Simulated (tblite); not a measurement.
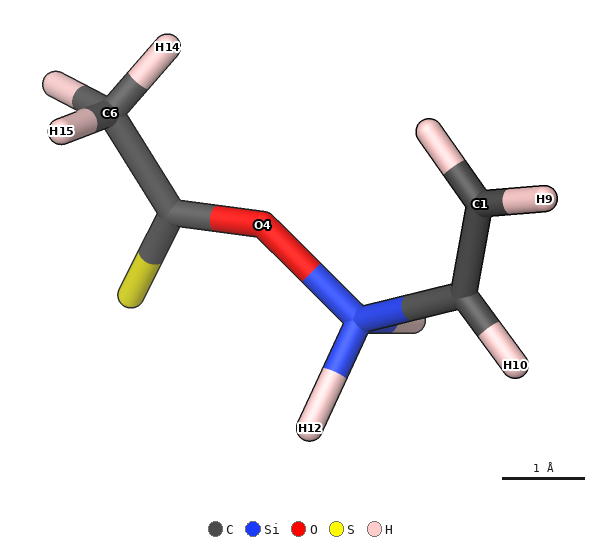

The input geometry (stick view, seen at a tilt; atoms are numbered from 1 in the order of the input).

## Geometry relaxation of C$_{4}$H$_{8}$OSSi

The run: geometry relaxation of C$_{4}$H$_{8}$OSSi. Method and program: GFN2-xTB geometry optimisation, gas phase (tblite 0.8.0).

Output
```
step      E/eV     max force
  0    -589.94801    1.730
  1    -590.04381    0.831
  2    -590.07607    0.681
  3    -590.09118    0.322
  4    -590.09956    0.193
  5    -590.10539    0.247
  6    -590.11238    0.224
  7    -590.11857    0.194
  8    -590.12427    0.176
  9    -590.12974    0.161
 10    -590.13529    0.179
 11    -590.14019    0.179
 12    -590.14430    0.157
 13    -590.14791    0.194
 14    -590.15112    0.183
 15    -590.15381    0.148
 16    -590.15620    0.130
 17    -590.15860    0.125
 18    -590.16077    0.100
 19    -590.16222    0.088
 20    -590.16314    0.081
 21    -590.16398    0.091
 22    -590.16495    0.094
 23    -590.16579    0.065
 24    -590.16633    0.049
 25    -590.16670    0.057
 26    -590.16718    0.062
 27    -590.16779    0.062
 28    -590.16829    0.052
 29    -590.16856    0.035
 30    -590.16872    0.029
 31    -590.16887    0.033
 32    -590.16903    0.034
 33    -590.16915    0.026
 34    -590.16924    0.025
 35    -590.16937    0.033
 36    -590.16960    0.049
 37    -590.17001    0.073
 38    -590.17059    0.083
 39    -590.17127    0.079
 40    -590.17202    0.076
 41    -590.17281    0.083
 42    -590.17358    0.084
 43    -590.17410    0.057
 44    -590.17436    0.040
 45    -590.17451    0.033
 46    -590.17470    0.043
 47    -590.17494    0.060
 48    -590.17519    0.054
 49    -590.17538    0.029
 50    -590.17552    0.028
 51    -590.17564    0.027
 52    -590.17573    0.028
 53    -590.17579    0.018
 54    -590.17582    0.016
 55    -590.17585    0.019
 56    -590.17590    0.021
 57    -590.17594    0.017
 58    -590.17597    0.014
 59    -590.17601    0.014
 60    -590.17604    0.015
 61    -590.17607    0.016
 62    -590.17610    0.013
 63    -590.17613    0.016
 64    -590.17616    0.015
 65    -590.17620    0.013
 66    -590.17623    0.016
 67    -590.17628    0.018
 68    -590.17633    0.017
 69    -590.17638    0.024
 70    -590.17641    0.017
 71    -590.17646    0.016
 72    -590.17654    0.029
 73    -590.17666    0.038
 74    -590.17683    0.039
 75    -590.17698    0.028
 76    -590.17709    0.025
 77    -590.17717    0.027
 78    -590.17726    0.029
 79    -590.17741    0.033
 80    -590.17763    0.050
 81    -590.17780    0.066
 82    -590.17822    0.059
 83    -590.17860    0.037
 84    -590.17879    0.023
 85    -590.17893    0.026
 86    -590.17908    0.032
 87    -590.17920    0.026
 88    -590.17929    0.018
 89    -590.17934    0.018
 90    -590.17938    0.022
 91    -590.17942    0.021
 92    -590.17945    0.016
 93    -590.17949    0.012
 94    -590.17950    0.011
 95    -590.17953    0.007
 96    -590.17953    0.006
 97    -590.17954    0.005
 98    -590.17955    0.005
 99    -590.17955    0.004
100    -590.17956    0.005
101    -590.17956    0.005
102    -590.17956    0.005
103    -590.17957    0.005
104    -590.17958    0.006
105    -590.17959    0.007
106    -590.17960    0.008
107    -590.17960    0.009
108    -590.17962    0.009
109    -590.17965    0.011
110    -590.17968    0.010
111    -590.17970    0.009
112    -590.17971    0.008
113    -590.17971    0.009
114    -590.17973    0.008
115    -590.17974    0.006
116    -590.17975    0.005
117    -590.17975    0.005
118    -590.17975    0.005
119    -590.17976    0.004
120    -590.17976    0.004
121    -590.17976    0.004
122    -590.17977    0.004
123    -590.17977    0.004
124    -590.17977    0.004
125    -590.17978    0.005
126    -590.17978    0.005
127    -590.17979    0.006
128    -590.17980    0.008
129    -590.17981    0.007
130    -590.17982    0.008
131    -590.17983    0.009
132    -590.17984    0.008
133    -590.17984    0.006
134    -590.17985    0.005
135    -590.17986    0.004
136    -590.17986    0.005
137    -590.17987    0.005
138    -590.17987    0.007
139    -590.17988    0.008
140    -590.17988    0.007
141    -590.17989    0.005
142    -590.17989    0.005
143    -590.17989    0.004
144    -590.17990    0.003
```

Trajectory as extended XYZ (Å, eV, eV/Å), 12 frames, from step=0 to step=144
```
15
Properties=species:S:1:pos:R:3:forces:R:3 step=0 energy=-589.94801
C     2.6399    0.9288    0.1200   -0.1300  -0.2980   0.0560
C     2.3775   -0.3613    0.3347    0.8980   1.0640   0.1440
Si    0.7571   -1.2080    0.2586   -1.2570  -1.1090  -0.1760
O    -0.5048   -0.1140    0.2198   -1.0750  -0.7910  -0.0310
C    -1.8461   -0.3094    0.1650    0.5690  -0.2590   0.0040
C    -2.5769    1.0049    0.1632    0.0540   0.0240  -0.0300
S    -2.6284   -1.7747    0.1234    1.0470   1.3760   0.0490
H     1.8561    1.6435   -0.1409    0.3530  -0.3470   0.1180
H     3.6472    1.3186    0.2030   -0.1630   0.0540  -0.0600
H     3.1920   -1.0338    0.6124   -0.1510   0.2970  -0.1550
H     0.7154   -2.0300   -0.9781   -0.1110   0.2090   0.2520
H     0.6169   -2.0879    1.4423   -0.0880   0.2420  -0.2030
H    -3.5859    0.9123   -0.2367    0.0940  -0.1520   0.1050
H    -2.0225    1.7347   -0.4437   -0.0970  -0.2020   0.2620
H    -2.6420    1.3843    1.1953    0.0590  -0.1090  -0.3350
15
Properties=species:S:1:pos:R:3:forces:R:3 step=13 energy=-590.14791
C     2.5915    0.9357    0.1265    0.0300  -0.0040  -0.0210
C     2.3365   -0.3457    0.3487    0.0250  -0.0160   0.0240
Si    0.7189   -1.2956    0.2523    0.0060  -0.0090  -0.0030
O    -0.4460   -0.1166    0.2168   -0.0190   0.1160   0.0080
C    -1.7483   -0.2630    0.1639    0.0310  -0.0320  -0.0100
C    -2.5306    1.0057    0.1617   -0.0570   0.0660  -0.0100
S    -2.4752   -1.7185    0.1206    0.0830  -0.0280  -0.0010
H     1.8328    1.6623   -0.1299   -0.0010  -0.1910   0.0360
H     3.6012    1.3198    0.1889   -0.0820   0.0460   0.0170
H     3.1753   -0.9862    0.6042   -0.0480   0.0540  -0.0510
H     0.6143   -2.0610   -0.9910    0.0070  -0.0150   0.0590
H     0.5080   -2.1066    1.4520    0.0060   0.0010  -0.0530
H    -3.5270    0.8238   -0.2224   -0.1120  -0.0200  -0.0270
H    -2.0367    1.7686   -0.4322    0.1030   0.0340  -0.0670
H    -2.6192    1.3853    1.1781    0.0280  -0.0040   0.0990
15
Properties=species:S:1:pos:R:3:forces:R:3 step=26 energy=-590.16718
C     2.5569    0.9170    0.1323   -0.0110  -0.0220  -0.0110
C     2.3447   -0.3713    0.3492   -0.0280  -0.0390  -0.0080
Si    0.7142   -1.2936    0.2536   -0.0030   0.0260   0.0090
O    -0.4052   -0.0601    0.2151   -0.0040  -0.0120  -0.0050
C    -1.7034   -0.2375    0.1575   -0.0310   0.0450  -0.0020
C    -2.5201    1.0146    0.1594    0.0110   0.0050   0.0010
S    -2.3693   -1.7222    0.1112   -0.0250   0.0290  -0.0100
H     1.7537    1.5883   -0.1191   -0.0580   0.0090   0.0130
H     3.5379    1.3612    0.1938    0.0350   0.0090   0.0070
H     3.1885   -1.0045    0.5891    0.0290   0.0210   0.0010
H     0.5825   -2.0732   -0.9734    0.0100  -0.0060  -0.0240
H     0.4709   -2.1022    1.4440    0.0080   0.0030   0.0270
H    -3.5227    0.8190   -0.2135    0.0560  -0.0240   0.0130
H    -2.0341    1.7821   -0.4427   -0.0110  -0.0290   0.0160
H    -2.5988    1.3905    1.1819    0.0230  -0.0160  -0.0290
15
Properties=species:S:1:pos:R:3:forces:R:3 step=39 energy=-590.17127
C     2.5138    0.9181    0.1439    0.0190  -0.0140  -0.0060
C     2.3471   -0.3791    0.3500   -0.0350  -0.0250  -0.0660
Si    0.7232   -1.3134    0.2625   -0.0100  -0.0140   0.0170
O    -0.3951   -0.0805    0.2140    0.0210   0.0150  -0.0160
C    -1.6952   -0.2334    0.1435    0.0160  -0.0110   0.0050
C    -2.4926    1.0292    0.1554   -0.0030  -0.0400   0.0090
S    -2.3921   -1.7029    0.0779   -0.0040  -0.0040  -0.0100
H     1.6795    1.5653   -0.0747    0.0150  -0.0130   0.0280
H     3.4842    1.3879    0.1833    0.0080   0.0360   0.0070
H     3.2155   -0.9945    0.5519   -0.0390   0.0470   0.0100
H     0.5958   -2.1058   -0.9580    0.0070   0.0040   0.0000
H     0.4755   -2.1023    1.4645   -0.0010  -0.0210   0.0270
H    -3.5021    0.8267   -0.1910    0.0020   0.0450  -0.0120
H    -2.0170    1.7892   -0.4648   -0.0220  -0.0390   0.0460
H    -2.5450    1.4034    1.1797    0.0250   0.0340  -0.0390
15
Properties=species:S:1:pos:R:3:forces:R:3 step=52 energy=-590.17573
C     2.4558    0.9331    0.1611    0.0010   0.0050   0.0050
C     2.3285   -0.3748    0.3252    0.0190   0.0200  -0.0040
Si    0.7274   -1.3494    0.2805    0.0060   0.0010  -0.0060
O    -0.3923   -0.1234    0.2121   -0.0050   0.0030   0.0060
C    -1.6945   -0.2479    0.1270   -0.0010  -0.0010   0.0030
C    -2.4511    1.0393    0.1528   -0.0050   0.0020   0.0000
S    -2.4256   -1.6975    0.0204   -0.0020   0.0040   0.0040
H     1.5970    1.5648    0.0001    0.0120  -0.0090   0.0050
H     3.4137    1.4314    0.1823   -0.0140  -0.0040   0.0050
H     3.2203   -0.9666    0.4831   -0.0010  -0.0070  -0.0020
H     0.6197   -2.1716   -0.9215   -0.0150  -0.0060  -0.0060
H     0.4908   -2.1192    1.4991    0.0000   0.0040   0.0030
H    -3.4797    0.8793   -0.1547   -0.0070  -0.0050  -0.0090
H    -1.9696    1.7695   -0.4960   -0.0030  -0.0020  -0.0110
H    -2.4447    1.4412    1.1669    0.0150  -0.0060   0.0070
15
Properties=species:S:1:pos:R:3:forces:R:3 step=65 energy=-590.17620
C     2.4498    0.9353    0.1692   -0.0010   0.0010   0.0090
C     2.3307   -0.3751    0.3165   -0.0080  -0.0070   0.0010
Si    0.7298   -1.3520    0.2785   -0.0050  -0.0060  -0.0010
O    -0.3924   -0.1282    0.2144    0.0050   0.0020  -0.0050
C    -1.6945   -0.2505    0.1246    0.0030   0.0040   0.0080
C    -2.4454    1.0399    0.1483   -0.0050   0.0000   0.0040
S    -2.4306   -1.6974    0.0182    0.0020   0.0030   0.0020
H     1.5866    1.5622    0.0184   -0.0070   0.0080   0.0010
H     3.4029    1.4407    0.1960    0.0130   0.0000  -0.0020
H     3.2250   -0.9654    0.4654    0.0010  -0.0040  -0.0040
H     0.6032   -2.1804   -0.9177    0.0080   0.0010  -0.0010
H     0.4991   -2.1134    1.5039    0.0040  -0.0020  -0.0010
H    -3.4787    0.8820   -0.1443   -0.0050  -0.0010  -0.0080
H    -1.9686    1.7624   -0.5128   -0.0100  -0.0060  -0.0060
H    -2.4213    1.4481    1.1596    0.0050   0.0070   0.0030
15
Properties=species:S:1:pos:R:3:forces:R:3 step=78 energy=-590.17726
C     2.4475    0.9379    0.2049    0.0050   0.0090   0.0020
C     2.3282   -0.3778    0.2950    0.0140   0.0100   0.0060
Si    0.7287   -1.3551    0.2685   -0.0020   0.0070   0.0080
O    -0.3908   -0.1279    0.2124   -0.0020   0.0050  -0.0040
C    -1.6936   -0.2473    0.1310   -0.0010  -0.0140  -0.0050
C    -2.4473    1.0417    0.1326    0.0040  -0.0050   0.0010
S    -2.4309   -1.6949    0.0476   -0.0070  -0.0150   0.0060
H     1.5836    1.5740    0.1009   -0.0020  -0.0060   0.0020
H     3.4030    1.4396    0.2326    0.0010  -0.0070  -0.0040
H     3.2238   -0.9750    0.4003    0.0140  -0.0020  -0.0100
H     0.5906   -2.1944   -0.9185    0.0020   0.0160  -0.0060
H     0.5290   -2.1129    1.5014   -0.0290  -0.0030   0.0030
H    -3.4920    0.8664   -0.1035   -0.0090   0.0010  -0.0010
H    -2.0097    1.7331   -0.5861    0.0080  -0.0030  -0.0150
H    -2.3744    1.5004    1.1190    0.0050   0.0070   0.0170
15
Properties=species:S:1:pos:R:3:forces:R:3 step=91 energy=-590.17942
C     2.4639    0.9376    0.2712    0.0020   0.0020   0.0080
C     2.3358   -0.3802    0.2685   -0.0050  -0.0070   0.0080
Si    0.7267   -1.3436    0.2583   -0.0020   0.0040  -0.0050
O    -0.3932   -0.1160    0.2024   -0.0060   0.0010   0.0010
C    -1.6966   -0.2484    0.1495   -0.0070   0.0020  -0.0200
C    -2.4587    1.0347    0.1020    0.0010  -0.0020   0.0040
S    -2.4255   -1.7029    0.1346    0.0090  -0.0050   0.0080
H     1.6032    1.5858    0.2658   -0.0130  -0.0030  -0.0020
H     3.4250    1.4283    0.2806    0.0140   0.0030  -0.0050
H     3.2300   -0.9895    0.2749   -0.0030   0.0040   0.0040
H     0.5831   -2.1665   -0.9397   -0.0050  -0.0040  -0.0010
H     0.5128   -2.1071    1.4854    0.0060   0.0000  -0.0040
H    -3.5196    0.8371   -0.0186    0.0110   0.0080  -0.0020
H    -2.0963    1.6488   -0.7228   -0.0080  -0.0070   0.0120
H    -2.2948    1.5900    1.0262    0.0050   0.0050  -0.0050
15
Properties=species:S:1:pos:R:3:forces:R:3 step=104 energy=-590.17958
C     2.4622    0.9382    0.2753   -0.0030  -0.0020  -0.0010
C     2.3346   -0.3798    0.2694   -0.0010  -0.0030   0.0020
Si    0.7258   -1.3435    0.2554    0.0020  -0.0010  -0.0010
O    -0.3932   -0.1151    0.1971    0.0020  -0.0050   0.0000
C    -1.6966   -0.2490    0.1468    0.0010   0.0000   0.0020
C    -2.4576    1.0346    0.1008   -0.0010   0.0030   0.0010
S    -2.4220   -1.7051    0.1407   -0.0040   0.0010   0.0010
H     1.5999    1.5846    0.2713    0.0010  -0.0010  -0.0020
H     3.4233    1.4297    0.2836    0.0010   0.0000   0.0020
H     3.2286   -0.9894    0.2749   -0.0010   0.0060   0.0020
H     0.5790   -2.1682   -0.9411    0.0020   0.0010  -0.0010
H     0.5166   -2.1078    1.4829   -0.0020   0.0040  -0.0040
H    -3.5196    0.8407   -0.0123    0.0000  -0.0050   0.0010
H    -2.1002    1.6453   -0.7282    0.0000   0.0000   0.0020
H    -2.2851    1.5928    1.0216    0.0030   0.0020  -0.0030
15
Properties=species:S:1:pos:R:3:forces:R:3 step=117 energy=-590.17975
C     2.4573    0.9384    0.2780    0.0010   0.0020  -0.0010
C     2.3337   -0.3799    0.2741    0.0020   0.0030   0.0030
Si    0.7270   -1.3466    0.2451   -0.0010   0.0000  -0.0010
O    -0.3921   -0.1191    0.1804    0.0010   0.0030   0.0030
C    -1.6962   -0.2496    0.1470    0.0020  -0.0010   0.0010
C    -2.4543    1.0359    0.1018    0.0000  -0.0020   0.0010
S    -2.4262   -1.7034    0.1609   -0.0020   0.0000  -0.0020
H     1.5934    1.5826    0.2608    0.0000  -0.0020  -0.0010
H     3.4169    1.4326    0.2976    0.0000   0.0000   0.0000
H     3.2298   -0.9859    0.2929   -0.0010  -0.0020   0.0000
H     0.5885   -2.1686   -0.9544   -0.0010  -0.0010   0.0010
H     0.5100   -2.1116    1.4704    0.0010  -0.0020  -0.0020
H    -3.5184    0.8429    0.0090   -0.0020   0.0010   0.0020
H    -2.1102    1.6378   -0.7392    0.0000  -0.0020   0.0000
H    -2.2637    1.6024    1.0139    0.0000   0.0020  -0.0030
15
Properties=species:S:1:pos:R:3:forces:R:3 step=130 energy=-590.17982
C     2.4551    0.9391    0.2859    0.0010   0.0020  -0.0030
C     2.3337   -0.3794    0.2748   -0.0020  -0.0020   0.0070
Si    0.7278   -1.3476    0.2413    0.0020  -0.0010   0.0000
O    -0.3914   -0.1199    0.1830   -0.0020  -0.0030   0.0030
C    -1.6958   -0.2495    0.1510   -0.0030   0.0020  -0.0020
C    -2.4528    1.0365    0.0993    0.0000  -0.0020  -0.0040
S    -2.4282   -1.7020    0.1685    0.0040  -0.0010  -0.0010
H     1.5897    1.5812    0.2722    0.0000   0.0030  -0.0010
H     3.4136    1.4352    0.3078   -0.0010  -0.0010   0.0000
H     3.2307   -0.9842    0.2906   -0.0010  -0.0020  -0.0020
H     0.5880   -2.1644   -0.9613   -0.0010   0.0010  -0.0060
H     0.5116   -2.1228    1.4602    0.0020   0.0020   0.0050
H    -3.5190    0.8440    0.0349   -0.0030  -0.0010   0.0050
H    -2.1290    1.6189   -0.7631    0.0040   0.0030  -0.0040
H    -2.2386    1.6228    0.9932    0.0010   0.0010   0.0030
15
Properties=species:S:1:pos:R:3:forces:R:3 step=144 energy=-590.17990
C     2.4544    0.9393    0.2800    0.0010  -0.0010  -0.0010
C     2.3326   -0.3792    0.2822    0.0000   0.0010   0.0010
Si    0.7275   -1.3481    0.2419   -0.0010  -0.0010   0.0000
O    -0.3923   -0.1208    0.1921    0.0010   0.0000  -0.0020
C    -1.6964   -0.2501    0.1522    0.0010  -0.0010   0.0010
C    -2.4522    1.0365    0.1020    0.0000   0.0000   0.0000
S    -2.4283   -1.7029    0.1582   -0.0010  -0.0010  -0.0020
H     1.5895    1.5818    0.2517    0.0000   0.0000   0.0010
H     3.4129    1.4351    0.3055    0.0010   0.0000  -0.0010
H     3.2290   -0.9843    0.3108    0.0020   0.0000   0.0010
H     0.5884   -2.1547   -0.9680   -0.0010  -0.0010   0.0020
H     0.5133   -2.1305    1.4566    0.0000   0.0000  -0.0010
H    -3.5190    0.8452    0.0430   -0.0010   0.0020   0.0010
H    -2.1310    1.6163   -0.7635   -0.0030   0.0010   0.0000
H    -2.2326    1.6245    0.9935   -0.0010  -0.0010  -0.0010
```

This output came from the following input.

Input file
```
{"job": {"xc": "GFN2-xTB", "basis": "xTB", "kind": "relax"}, "charge": 0, "multiplicity": 1}
C      2.639900     0.928800     0.120000
C      2.377500    -0.361300     0.334700
Si     0.757100    -1.208000     0.258600
O     -0.504800    -0.114000     0.219800
C     -1.846100    -0.309400     0.165000
C     -2.576900     1.004900     0.163200
S     -2.628400    -1.774700     0.123400
H      1.856100     1.643500    -0.140900
H      3.647200     1.318600     0.203000
H      3.192000    -1.033800     0.612400
H      0.715400    -2.030000    -0.978100
H      0.616900    -2.087900     1.442300
H     -3.585900     0.912300    -0.236700
H     -2.022500     1.734700    -0.443700
H     -2.642000     1.384300     1.195300
```

The first line tells a small driver script what to run in tblite; the rest is the geometry in Å.

Launched with:
```bash
OMP_NUM_THREADS=1 python <driver script> task.json out
```

Summary

```csv
quantity,value
outcome,converged
total energy,−590.1799 eV
hardware,"1 CPU thread, shared host"
wall time,1.4 s
peak memory,0.18 GiB
```

Hardware: one thread of Arm Neoverse N1. The machine was shared with other jobs.
